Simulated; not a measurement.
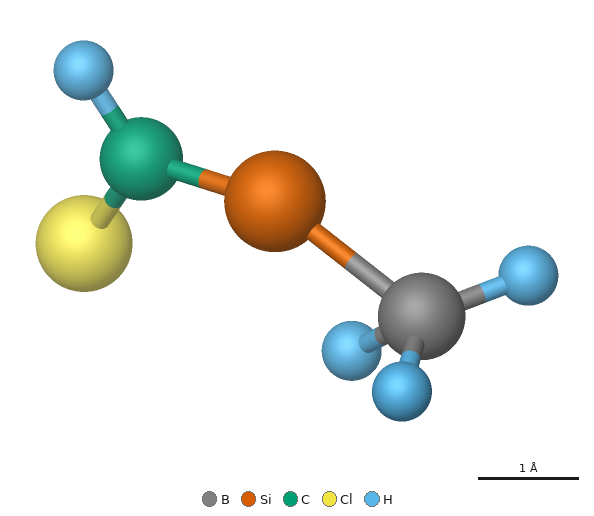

Ball-and-stick drawing of a structure. Every bond is drawn as one stick, whatever its order.

The computed structure is the end point of a PBE0-D4/def2-TZVP optimisation. No frequency run is at hand to confirm it as a minimum.

### Which formula does it have?

CH₄BClSi, 8 atoms: 1 carbon, 4 hydrogen, 1 boron, 1 chlorine and 1 silicon.

### How many atoms are distinct by symmetry?

7: 1 B, 1 Si, 1 C, 1 Cl, 2 H, 1 H, 1 H.

### What is the point group of this geometry?

Cs.

### How many bonds of each kind are drawn?

3 B–H, 1 B–Si, 1 C–Si, 1 C–H, 1 C–Cl. Sticks follow a distance rule.

Cost: the PBE0-D4/def2-TZVP run behind this (8 atoms in its input) needed 69 s of wall time on 2 threads of Arm Neoverse V2. The host was shared, and the program was a development build.
